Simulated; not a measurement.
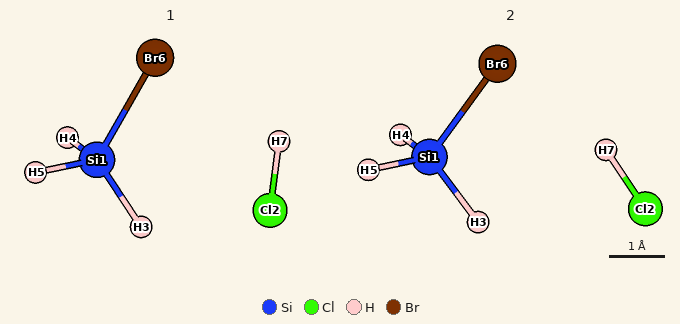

Two geometries of SiH₄BrCl, drawn at one scale. One is the start of a relaxation, the other its converged end. The picture is a ball-and-stick view, seen at a tilt.

All numbers below come from an electronic-structure code, RKS PBE/def2-SVP. Set-up: no spin polarisation; force threshold 0.03 eV/Å; at most 50 steps.

**Which of the two is the end point?**

Structure 2 is the relaxed one. The run was meant to prepare an end point of a later path (reaction) calculation, from a guessed geometry; whether the relaxed structure still is that end point isn't judged here. The atom that moves furthest after the best rigid fit is Cl2 (0.67 Å). By element the largest moves are Cl 0.67 Å, H 0.30 Å, Si 0.15 Å, Br 0.12 Å. Near-neighbour distances that change, for instance: Si1–Br6 2.297 → 2.261 Å, Cl2–H7 1.336 → 1.307 Å, Si1–H3 1.482 → 1.496 Å. Bond angles that change, for instance: H3–Si1–Br6 117.1° → 107.5°, H4–Si1–Br6 104.7° → 107.8°. Over 6 accepted moves (7 points after the start) the energy falls by 0.302 eV. Largest force component: 0.97 eV/Å at the start, 0.028 eV/Å at the end. The line search rejected the trial step at point 5 of the run, counted from 0. Cost: 11 s on 2 threads of Arm Neoverse V2 (shared host), peak memory 0.13 GiB.

Limits of the set-up: the start holds two separate molecules, 2.5 Å apart at their closest, whose relative position is a soft coordinate and is computed without a dispersion correction.
